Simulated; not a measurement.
A series of calculations on SiHOClF

### Relaxation

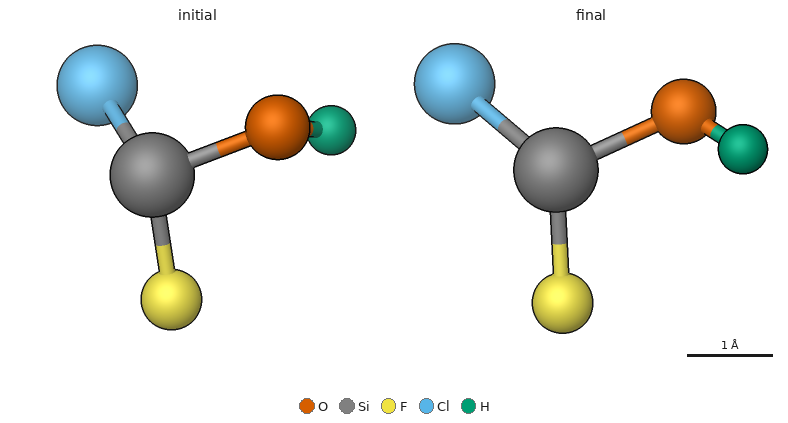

The structure of SiHOClF (multiplicity 2) (coarse preliminary run) before (left) and after (right) a relaxation, at one scale.

Style: ball-and-stick. Shown at a tilt.

Theory: UKS PBE-D4/def2-SVP.

The input:
```yaml
crystal:
  periodic: [false, false, false]
  atoms:
    - {symbol: O, position_ang: [0.378200, 1.084500, 0.376500]}
    - {symbol: Si, position_ang: [0.150200, -0.507200, 0.594900]}
    - {symbol: F, position_ang: [1.060700, -1.210200, -0.507700]}
    - {symbol: Cl, position_ang: [-1.719200, -0.847700, 0.062600]}
    - {symbol: H, position_ang: [0.179900, 1.406900, -0.567600]}
basis:
  gaussian: {orbitals: def2-SVP}
magnetization: {spin_polarized: true, initial_magnetization: 1}
hamiltonian: {xc: pbe, dispersion: d4}
relax: {f_tol: 0.03, max_steps: 250}
```

> What changed between the two?

The atom that moves furthest after the best rigid fit is H5 (0.78 Å). By element the largest moves are H 0.78 Å, O 0.63 Å, Cl 0.44 Å, Si 0.19 Å, F 0.07 Å. Some distances before and after: Si2–Cl4 1.973 → 2.074 Å, Si2–F3 1.593 → 1.642 Å, O1–Si2 1.623 → 1.671 Å, O1–H5 1.017 → 0.975 Å. Among the angles between lasting bonds that change: O1–Si2–F3 105.0° → 109.6°, F3–Si2–Cl4 106.2° → 108.9°. Among other motions, groups turn about O1–Si2 by about 115°. The optimiser took 31 steps. The run took of the order of 2.5 core-minutes on a shared host.

### Relaxation

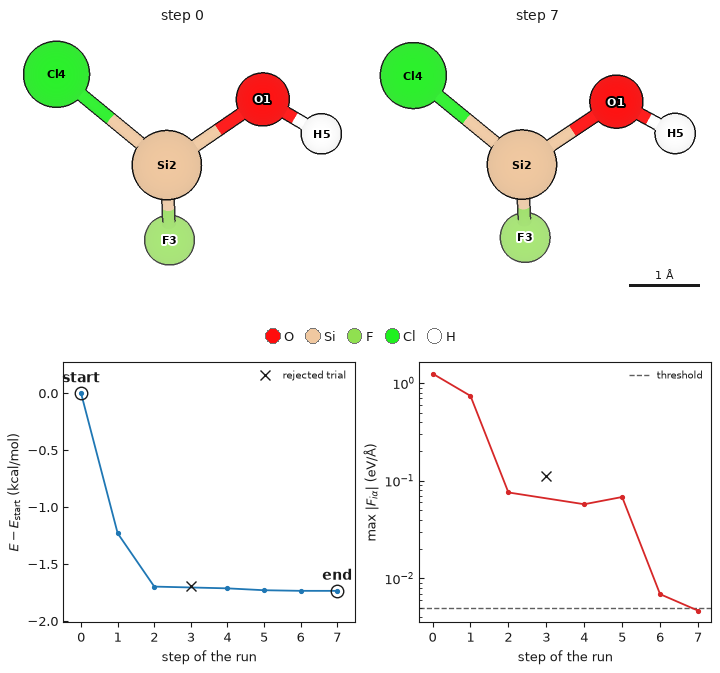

First and last geometry of a relaxation of SiHOClF (multiplicity 2), with the history of the run. A ball-and-stick model, seen at a tilt.

Method: UKS PBE0-D4/def2-TZVP.

The input:
```yaml
crystal:
  periodic: [false, false, false]
  atoms:
    - {symbol: O, position_ang: [-0.020745, 1.167708, -0.045208]}
    - {symbol: Si, position_ang: [0.083872, -0.430011, 0.433380]}
    - {symbol: F, position_ang: [1.005798, -1.266346, -0.637452]}
    - {symbol: Cl, position_ang: [-1.853560, -1.167058, 0.369317]}
    - {symbol: H, position_ang: [0.834435, 1.622007, -0.161337]}
basis:
  gaussian: {orbitals: def2-TZVP}
magnetization: {spin_polarized: true, initial_magnetization: 1}
hamiltonian: {xc: pbe0, dispersion: d4}
relax: {f_tol: 0.005, max_steps: 200}
```

Q: Read the history and describe the run.

A: It converged. The largest move after the best rigid fit is that of F3, 0.048 Å. By element the largest moves are F 0.048 Å, O 0.045 Å, H 0.037 Å, Cl 0.034 Å, Si 0.010 Å. Among the contacts that change: Si2–F3 1.642 → 1.596 Å, O1–Si2 1.671 → 1.630 Å, Si2–Cl4 2.074 → 2.040 Å, O1–H5 0.975 → 0.960 Å. Among the angles between lasting bonds that change: Si2–O1–H5 115.1° → 117.9°. Over 6 accepted moves (7 points after the start) the energy falls by 1.73 kcal/mol. The largest force component goes from 1.3 to 0.0047 eV/Å. The line search rejected the trial step at point 3 of the run, counted from 0.

| step | E − E(0), kcal/mol | largest force component, eV/Å | note |
| --- | --- | --- | --- |
| 0 | 0.00 | 1.2540 |  |
| 1 | -1.23 | 0.7412 |  |
| 2 | -1.70 | 0.0760 |  |
| 3 | -1.69 | 0.1114 | rejected |
| 4 | -1.71 | 0.0576 |  |
| 5 | -1.73 | 0.0683 |  |
| 6 | -1.73 | 0.0069 |  |
| 7 | -1.73 | 0.0047 |  |

### Scan

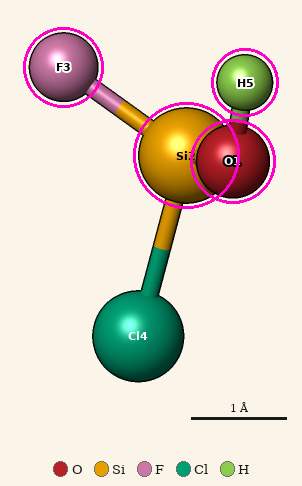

Energy scan for SiHOClF (multiplicity 2), in which the H5–O1–Si2–F3 dihedral angle is varied, with the rest of the molecule carried along rigidly. The picture shows the minimum geometry. The ringed atoms are those of the scanned coordinate. A ball-and-stick model, seen almost along the central bond, with a slight tilt.

Single-point energies from the program with B3LYP-D4, PBE0-D4, PBE-D4 in the def2-TZVPP basis, on geometries moved rigidly from the minimum at PBE0-D4/def2-TZVP. Energies are counted from the PBE0-D4/def2-TZVP minimum geometry at the same level.

```xyz
5

O    -0.0035    1.1413   -0.0135
Si    0.0783   -0.4267    0.4257
F     0.9795   -1.2321   -0.6168
Cl   -1.8251   -1.1577    0.3532
H     0.8206    1.6016   -0.1898
```

Q: Predict the energy profile (the dihedral: −157.8, −117.8, −77.8, −51.3, −37.8, 2.2, 42.2, 82.2, 122.2, 162.2°).

A: Energies in kcal/mol.

| dihedral angle (°) | B3LYP-D4 | PBE0-D4 | PBE-D4 |
| --- | --- | --- | --- |
| −157.8 | 0.79 | 0.71 | 0.66 |
| −117.8 | 0.81 | 0.72 | 0.66 |
| −77.8 | 0.19 | 0.16 | 0.13 |
| −51.3 | 0.00 | 0.00 | 0.00 |
| −37.8 | 0.07 | 0.07 | 0.09 |
| 2.2 | 0.73 | 0.66 | 0.80 |
| 42.2 | 1.35 | 1.14 | 1.46 |
| 82.2 | 1.19 | 0.92 | 1.24 |
| 122.2 | 0.59 | 0.40 | 0.53 |
| 162.2 | 0.43 | 0.34 | 0.34 |

With B3LYP-D4: of the computed points the lowest is at the dihedral −51.3°, 0.00 kcal/mol. A local maximum lies at 42.2° (1.35 kcal/mol). The highest point, at 42.2°, lies 1.35 kcal/mol above the lowest and gives an upper estimate of the barrier to rotation, since the rotor is rigid. At 42.2° the levels give PBE0-D4 1.14 kcal/mol, B3LYP-D4 1.35 kcal/mol, PBE-D4 1.46 kcal/mol.

### Scan

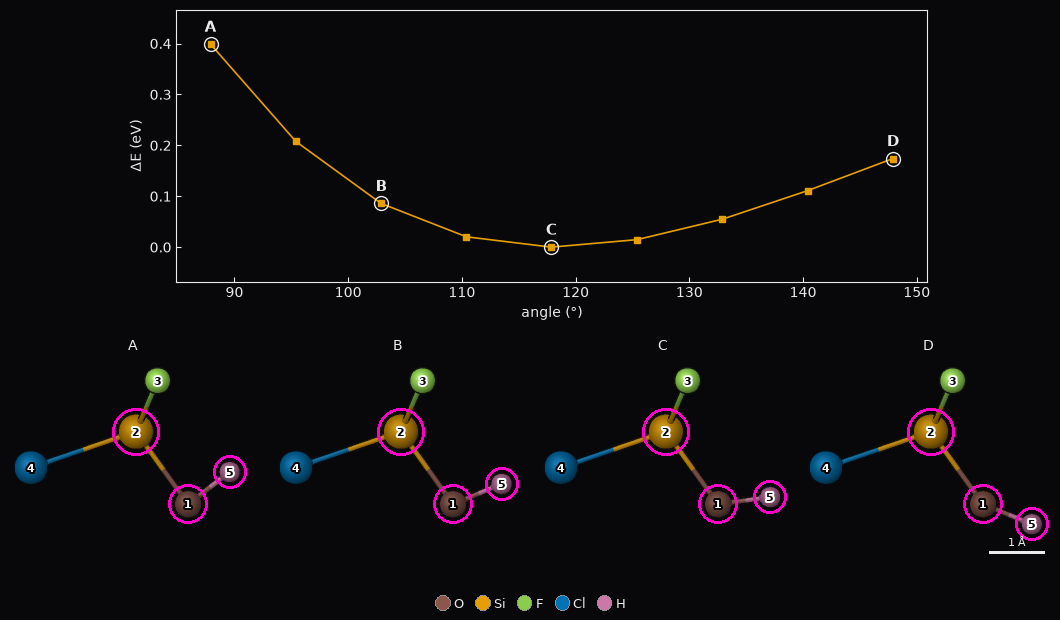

Energy scan for SiHOClF (multiplicity 2), in which the H5–O1–Si2 angle is varied, with the rest of the molecule carried along rigidly. The lettered frames are marked on the plot. Style: ball-and-stick. Shown onto the plane of the angle. The ringed atoms are those of the scanned coordinate.

Level of theory: PBE0-D4 (def2-TZVPP), on geometries moved rigidly from the minimum at PBE0-D4/def2-TZVP. Energies are counted from the PBE0-D4/def2-TZVP minimum geometry at the same level.

What does the scan show?

Answer. Of the computed points the lowest is at the angle 117.9°, 0.000 eV. The curvature at the lowest point is about 2.1 eV/rad².
